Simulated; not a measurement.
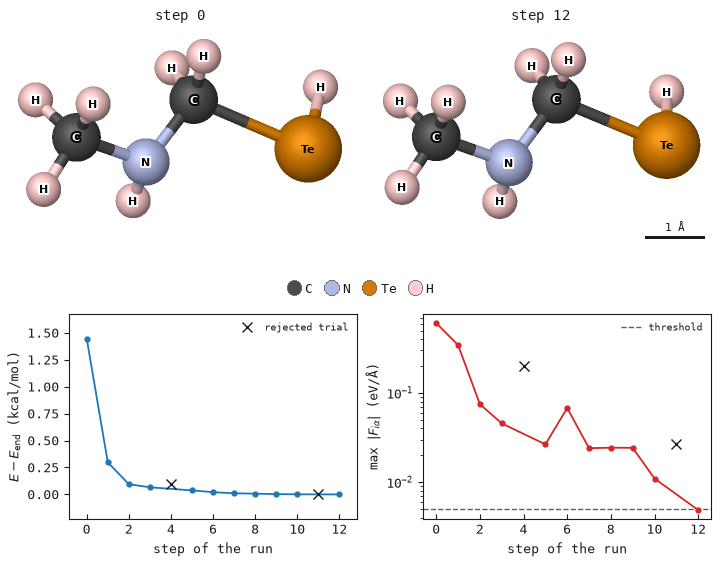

First and last geometry of a relaxation of C2H7NTe, with the history of the run. Style: ball-and-stick. Shown at a tilt.

The start comes from PBE-D4/def2-SVP.

Computed with RKS PBE0-D4/def2-TZVP.

Input
```yaml
crystal:
  periodic: [false, false, false]
  atoms:
    - {symbol: C, position_ang: [-0.572552, 1.551873, 0.227039]}
    - {symbol: N, position_ang: [-0.440613, 0.140649, 0.550520]}
    - {symbol: C, position_ang: [0.510530, -0.578797, -0.247520]}
    - {symbol: Te, position_ang: [0.919834, -2.507896, 0.752925]}
    - {symbol: H, position_ang: [-1.329678, 2.015851, 0.890851]}
    - {symbol: H, position_ang: [-0.865962, 1.769631, -0.833191]}
    - {symbol: H, position_ang: [0.391501, 2.072179, 0.412748]}
    - {symbol: H, position_ang: [-1.349673, -0.335837, 0.546401]}
    - {symbol: H, position_ang: [1.465097, -0.016752, -0.285326]}
    - {symbol: H, position_ang: [0.212427, -0.828280, -1.295909]}
    - {symbol: H, position_ang: [1.124290, -3.339722, -0.697839]}
basis:
  gaussian: {orbitals: def2-TZVP}
hamiltonian: {xc: pbe0, dispersion: d4}
relax: {f_tol: 0.005, max_steps: 150}
```

Q: Did the run converge, and what did it change?

A: It converged. The largest move after the best rigid fit is that of H11, 0.28 Å. Largest moves by element: H 0.28 Å, C 0.11 Å, N 0.09 Å, Te 0.08 Å. Near-neighbour distances that change, for instance: C3–Te4 2.211 → 2.159 Å, Te4–H11 1.685 → 1.658 Å, C1–H6 1.121 → 1.102 Å, C1–H5 1.109 → 1.091 Å. Among the angles between lasting bonds that change: C1–N2–C3 115.0° → 112.9°. Over 10 accepted moves (12 points after the start) the energy falls by 1.45 kcal/mol. The largest force component goes from 0.61 to 0.0049 eV/Å. The line search rejected the trial steps at points 4, 11 of the run, counted from 0.

Time and hardware: the PBE0-D4/def2-TZVP relaxation behind this (11 atoms in its input) took 39 s (wall time) on 4 threads (processor not recorded). The program was a development build.
